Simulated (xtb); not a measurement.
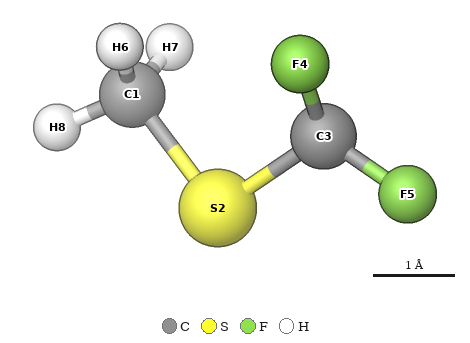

*The starting structure (ball-and-stick view, seen at a tilt; atoms are numbered from 1 in the order of the input).*

# C$_{2}$H$_{3}$F$_{2}$S: geometry relaxation (part 1 of 4)

System: C$_{2}$H$_{3}$F$_{2}$S, multiplicity 2, SMILES CS[C](F)F.
Method: GFN1-xTB (xtb 6.7.1).

The geometry comes from this level: GFN2-xTB.

The input (geom.xyz):
```
8

C     -0.86008000    -0.61670000     0.62459000
S      0.66360000     0.33122000     0.91974000
C      1.13886000     0.51962000    -0.74114000
F      0.21487000     0.98996000    -1.60087000
F      2.29061000     1.16286000    -0.94740000
H     -1.49941000    -0.07174000    -0.06294000
H     -0.60152000    -1.59033000     0.22058000
H     -1.34692000    -0.72488000     1.58745000
```

Hardware: 1 thread of Intel Xeon (Sapphire Rapids), 16 GiB of memory available, shared host.

Launched with:
```bash
xtb geom.xyz --gfn 1 --uhf 1 --ohess vtight > xtb.out 2> xtb.err
```

Output:
```
* xtb version 6.7.1
   ID    Z sym.   atoms
    1    6 C      1, 3
    2   16 S      2
    3    9 F      4, 5
    4    1 H      6-8

           -------------------------------------------------
          |                Calculation Setup                |
           -------------------------------------------------

          program call               : xtb geom.xyz --gfn 1 --uhf 1 --ohess vtight
          coordinate file            : geom.xyz
          omp threads                :                     1

           -------------------------------------------------
          |                 G F N 1 - x T B                 |
           -------------------------------------------------

      * Hamiltonian:
        H0-scaling (s, p, d)           1.850000    2.250000    2.000000
        zeta-weighting                 0.000000
      * Dispersion:
        s8                             2.400000
        a1                             0.630000
        a2                             5.000000
        s9                             0.000000
      * Repulsion:
        kExp                           1.500000
        rExp                           1.000000
      * Coulomb:
        alpha                          2.000000
        third order                    atomic
        anisotropic                    false
      * Halogen bond correction:
        rad-scale                      1.300000
        damping                        0.440000

          ...................................................
          :                      SETUP                      :
          :.................................................:
          :  # basis functions                  32          :
          :  # atomic orbitals                  31          :
          :  # shells                           17          :
          :  # electrons                        31          :
          :  # halogen bonds                     0          :
          :  max. iterations                   250          :
          :  Hamiltonian                  GFN1-xTB          :
          :  restarted?                      false          :
          :  GBSA solvation                  false          :
          :  PC potential                    false          :
          :  electronic temp.          300.0000000     K    :
          :  accuracy                    1.0000000          :
          :  -> integral cutoff          0.2500000E+02      :
          :  -> integral neglect         0.1000000E-07      :
          :  -> SCF convergence          0.1000000E-05 Eh   :
          :  -> wf. convergence          0.2000000E-04 e    :
          :  Broyden damping             0.4000000          :
          :  net charge                          0          :
          :  unpaired electrons                  1          :
          ...................................................

 iter      E             dE          RMSdq      gap      omega  full diag
   1    -19.7852097 -0.197852E+02  0.650E+00    2.54       0.0  T
   2    -19.8252710 -0.400613E-01  0.422E+00    3.91       1.0  T
   3    -19.8206793  0.459172E-02  0.204E+00    2.99       1.0  T
   4    -19.8382985 -0.176192E-01  0.309E-01    3.65       1.0  T
   5    -19.8387103 -0.411809E-03  0.546E-02    3.61       1.0  T
   6    -19.8387160 -0.573257E-05  0.152E-02    3.60       2.3  T
   7    -19.8387170 -0.978502E-06  0.271E-03    3.60      13.0  T
   8    -19.8387170 -0.303656E-08  0.142E-03    3.60      25.0  T
   9    -19.8387170 -0.833893E-08  0.161E-04    3.60     219.2  T
  10    -19.8387170 -0.183430E-09  0.270E-05    3.60    1310.9  T

   *** convergence criteria satisfied after 10 iterations ***

         #    Occupation            Energy/Eh            Energy/eV
      -------------------------------------------------------------
         1        2.0000           -0.9094141             -24.7464
       ...           ...                  ...                  ...
        10        2.0000           -0.5590357             -15.2121
        11        2.0000           -0.5552719             -15.1097
        12        2.0000           -0.5457400             -14.8503
        13        2.0000           -0.5280229             -14.3682
        14        2.0000           -0.5144814             -13.9998
        15        2.0000           -0.4530495             -12.3281
        16        1.0000           -0.3562687              -9.6946 (HOMO)
        17                         -0.2238786              -6.0920 (LUMO)
        18                         -0.1775638              -4.8318
        19                         -0.1327439              -3.6121
        20                         -0.0995689              -2.7094
        21                         -0.0906970              -2.4680
       ...                                ...                  ...
        31                          0.4220970              11.4858
      -------------------------------------------------------------
                  HL-Gap            0.1323901 Eh            3.6025 eV
             Fermi-level           -0.3473663 Eh           -9.4523 eV

 SCC (total)                   0 d,  0 h,  0 min,  0.005 sec
 SCC setup                      ...        0 min,  0.000 sec (  1.153%)
 Dispersion                     ...        0 min,  0.000 sec (  0.495%)
 classical contributions        ...        0 min,  0.000 sec (  0.268%)
 integral evaluation            ...        0 min,  0.001 sec ( 25.830%)
 iterations                     ...        0 min,  0.001 sec ( 27.202%)
 molecular gradient             ...        0 min,  0.002 sec ( 43.006%)
 printout                       ...        0 min,  0.000 sec (  1.916%)

         :::::::::::::::::::::::::::::::::::::::::::::::::::::
         ::                     SUMMARY                     ::
         :::::::::::::::::::::::::::::::::::::::::::::::::::::
         :: total energy             -19.751936453685 Eh    ::
         :: gradient norm              0.011764919602 Eh/a0 ::
         :: HOMO-LUMO gap              3.602518623338 eV    ::
         ::.................................................::
         :: SCC energy               -19.838717020027 Eh    ::
         :: -> electrostatic           0.031701591992 Eh    ::
         :: repulsion energy           0.089018834281 Eh    ::
         :: dispersion energy         -0.002238267939 Eh    ::
         :: halogen bond corr.         0.000000000000 Eh    ::
         :: add. restraining           0.000000000000 Eh    ::
         :: total charge               0.000000000000 e     ::
         :::::::::::::::::::::::::::::::::::::::::::::::::::::

      -----------------------------------------------------------
     |                   =====================                   |
     |                        A N C O P T                        |
     |                   =====================                   |
     |               Approximate Normal Coordinate               |
     |                Rational Function Optimizer                |
      -----------------------------------------------------------
      -----------------------------------------------------------
     |                   =====================                   |
     |                        A N C O P T                        |
     |                   =====================                   |
     |               Approximate Normal Coordinate               |
     |                Rational Function Optimizer                |
      -----------------------------------------------------------

          ...................................................
          :                      SETUP                      :
          :.................................................:
          :   optimization level         verytight          :
          :   max. optcycles                   200          :
          :   ANC micro-cycles                  20          :
          :   degrees of freedom                18          :
          :.................................................:
          :   RF solver                   davidson          :
          :   write xtbopt.log                true          :
          :   linear?                        false          :
          :   energy convergence         0.1000000E-06 Eh   :
          :   grad. convergence          0.2000000E-03 Eh/α :
          :   maxmium RF displ.          1.0000000          :
          :   Hlow (freq-cutoff)         0.1000000E-01      :
          :   Hmax (freq-cutoff)         5.0000000          :
          :   S6 in model hess.         20.0000000          :
          ...................................................

generating ANC from exact Hessian ...
Using Lindh-Hessian (1995)
 Shifting diagonal of input Hessian by    5.3509773269726111E-003
 Lowest  eigenvalues of input Hessian
    0.000000    0.000000    0.000000    0.000000    0.000000    0.000000
    0.010000    0.013268    0.016508    0.055776    0.066579    0.084292
    0.118728    0.134023    0.134482    0.167707    0.250822    0.432058
 Highest eigenvalues
    0.754417    1.024312    1.124010    1.131646    1.559667    1.633563

........................................................................
.............................. CYCLE    1 ..............................
........................................................................

 iter      E             dE          RMSdq      gap      omega  full diag
   1    -19.8387170 -0.198387E+02  0.571E-07    3.60       0.0  T
   2    -19.8387170  0.000000E+00  0.409E-07    3.60   86347.7  T
   3    -19.8387170 -0.213163E-13  0.221E-07    3.60  100000.0  T
     SCC iter.                  ...        0 min,  0.001 sec
     gradient                   ...        0 min,  0.002 sec
 * total energy  :   -19.7519365 Eh     change       -0.4511946E-11 Eh
   gradient norm :     0.0117650 Eh/α   predicted     0.0000000E+00 (-100.00%)
   displ. norm   :     0.0870309 α      lambda       -0.5577446E-03
   maximum displ.:     0.0430515 α      in ANC's #2, #7, #4, ...

........................................................................
.............................. CYCLE    2 ..............................
........................................................................

 iter      E             dE          RMSdq      gap      omega  full diag
   1    -19.8391055 -0.198391E+02  0.490E-02    3.67       0.0  T
   2    -19.8391080 -0.249152E-05  0.329E-02    3.66       1.1  T
   3    -19.8391077  0.297343E-06  0.140E-02    3.67       2.5  T
   4    -19.8391088 -0.114658E-05  0.372E-03    3.67       9.5  T
   5    -19.8391088 -0.452673E-07  0.416E-04    3.67      84.9  T
   6    -19.8391088 -0.521958E-09  0.493E-05    3.67     717.5  T
   7    -19.8391088 -0.686384E-11  0.361E-06    3.67    9798.7  T
     SCC iter.                  ...        0 min,  0.001 sec
     gradient                   ...        0 min,  0.002 sec
 * total energy  :   -19.7522699 Eh     change       -0.3334466E-03 Eh
   gradient norm :     0.0067102 Eh/α   predicted    -0.2809850E-03 ( -15.73%)
   displ. norm   :     0.0824937 α      lambda       -0.1318781E-03
   maximum displ.:     0.0462854 α      in ANC's #1, #2, #3, ...

........................................................................
.............................. CYCLE    3 ..............................
........................................................................

 iter      E             dE          RMSdq      gap      omega  full diag
   1    -19.8390108 -0.198390E+02  0.993E-03    3.69       0.0  T
   2    -19.8390116 -0.735977E-06  0.852E-03    3.68       4.1  T
   3    -19.8390118 -0.187320E-06  0.411E-03    3.68       8.6  T
   4    -19.8390118  0.115193E-07  0.226E-03    3.68      15.7  T
   5    -19.8390118 -0.131217E-07  0.112E-04    3.68     314.9  T
   6    -19.8390118 -0.200551E-10  0.199E-05    3.68    1777.4  T
     SCC iter.                  ...        0 min,  0.001 sec
     gradient                   ...        0 min,  0.002 sec
 * total energy  :   -19.7523670 Eh     change       -0.9709748E-04 Eh
   gradient norm :     0.0038814 Eh/α   predicted    -0.6638871E-04 ( -31.63%)
   displ. norm   :     0.1158296 α      lambda       -0.9979146E-04
   maximum displ.:     0.0761732 α      in ANC's #2, #1, #3, ...

........................................................................
.............................. CYCLE    4 ..............................
........................................................................

 iter      E             dE          RMSdq      gap      omega  full diag
   1    -19.8387355 -0.198387E+02  0.134E-02    3.69       0.0  T
   2    -19.8387379 -0.242188E-05  0.109E-02    3.68       3.2  T
   3    -19.8387387 -0.703269E-06  0.349E-03    3.69      10.1  T
   4    -19.8387386  0.107315E-07  0.263E-03    3.68      13.4  T
   5    -19.8387387 -0.154622E-07  0.177E-04    3.69     200.1  T
   6    -19.8387387 -0.521254E-10  0.422E-05    3.69     837.9  T
     SCC iter.                  ...        0 min,  0.001 sec
     gradient                   ...        0 min,  0.002 sec
 * total energy  :   -19.7524328 Eh     change       -0.6579851E-04 Eh
   gradient norm :     0.0025959 Eh/α   predicted    -0.5056469E-04 ( -23.15%)
   displ. norm   :     0.0815487 α      lambda       -0.3622990E-04
   maximum displ.:     0.0619219 α      in ANC's #2, #1, #3, ...

........................................................................
.............................. CYCLE    5 ..............................
........................................................................

 iter      E             dE          RMSdq      gap      omega  full diag
   1    -19.8386372 -0.198386E+02  0.851E-03    3.68       0.0  T
   2    -19.8386381 -0.956800E-06  0.739E-03    3.68       4.8  T
   3    -19.8386385 -0.335376E-06  0.259E-03    3.68      13.7  T
   4    -19.8386385  0.626031E-09  0.166E-03    3.68      21.3  T
   5    -19.8386385 -0.580180E-08  0.152E-04    3.68     232.6  T
   6    -19.8386385 -0.610676E-10  0.630E-05    3.68     560.8  T
     SCC iter.                  ...        0 min,  0.001 sec
     gradient                   ...        0 min,  0.002 sec
 * total energy  :   -19.7524598 Eh     change       -0.2697175E-04 Eh
   gradient norm :     0.0027304 Eh/α   predicted    -0.1823575E-04 ( -32.39%)
   displ. norm   :     0.0693584 α      lambda       -0.2817958E-04
   maximum displ.:     0.0545995 α      in ANC's #2, #1, #3, ...

........................................................................
.............................. CYCLE    6 ..............................
........................................................................

 iter      E             dE          RMSdq      gap      omega  full diag
   1    -19.8387163 -0.198387E+02  0.519E-03    3.67       0.0  T
   2    -19.8387166 -0.305433E-06  0.353E-03    3.66      10.0  T
   3    -19.8387167 -0.632158E-07  0.141E-03    3.66      25.0  T
   4    -19.8387167 -0.119178E-08  0.864E-04    3.66      40.9  T
   5    -19.8387167 -0.186292E-08  0.121E-04    3.66     293.4  T
   6    -19.8387167 -0.255049E-10  0.511E-05    3.66     691.9  T
     SCC iter.                  ...        0 min,  0.001 sec
     gradient                   ...        0 min,  0.002 sec
 * total energy  :   -19.7524813 Eh     change       -0.2156189E-04 Eh
   gradient norm :     0.0020499 Eh/α   predicted    -0.1415798E-04 ( -34.34%)
   displ. norm   :     0.0772835 α      lambda       -0.2211894E-04
   maximum displ.:     0.0593895 α      in ANC's #2, #1, #11, ...

........................................................................
.............................. CYCLE    7 ..............................
........................................................................

 iter      E             dE          RMSdq      gap      omega  full diag
   1    -19.8387124 -0.198387E+02  0.622E-03    3.65       0.0  T
   2    -19.8387128 -0.367349E-06  0.549E-03    3.65       6.4  T
   3    -19.8387129 -0.144074E-06  0.236E-03    3.65      15.0  T
   4    -19.8387129 -0.253657E-08  0.984E-04    3.65      35.9  T
   5    -19.8387129 -0.162278E-08  0.165E-04    3.65     214.6  T
   6    -19.8387129 -0.392184E-10  0.553E-05    3.65     639.9  T
     SCC iter.                  ...        0 min,  0.001 sec
     gradient                   ...        0 min,  0.002 sec
 * total energy  :   -19.7524964 Eh     change       -0.1509150E-04 Eh
   gradient norm :     0.0014737 Eh/α   predicted    -0.1112461E-04 ( -26.29%)
   displ. norm   :     0.0702943 α      lambda       -0.7930583E-05
   maximum displ.:     0.0503296 α      in ANC's #1, #2, #13, ...

........................................................................
.............................. CYCLE    8 ..............................
........................................................................
```

Cost: the xtb run behind this (8 atoms in its input) took 0.35 s (wall time) on one thread of Intel Xeon Platinum 8488C (Sapphire Rapids). The machine was shared, so the time is rough.
